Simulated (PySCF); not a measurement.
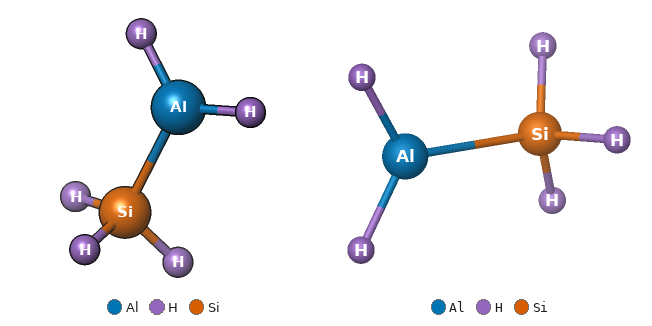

Source: calculation with PySCF.

The same structure drawn twice, from different directions.

Count the atoms of each element.

Answer. AlH₅Si, 7 atoms: 1 aluminium, 5 hydrogen and 1 silicon.

How many bonds of each kind are drawn?

Answer. 3 Si–H, 2 Al–H, 1 Al–Si. Sticks follow a distance rule.

A run of the PBE0-D4/def2-TZVP relaxation behind this (7 atoms in its input) needed 22 s of wall time on 4 threads of Arm Neoverse V2. The host was shared with other jobs.
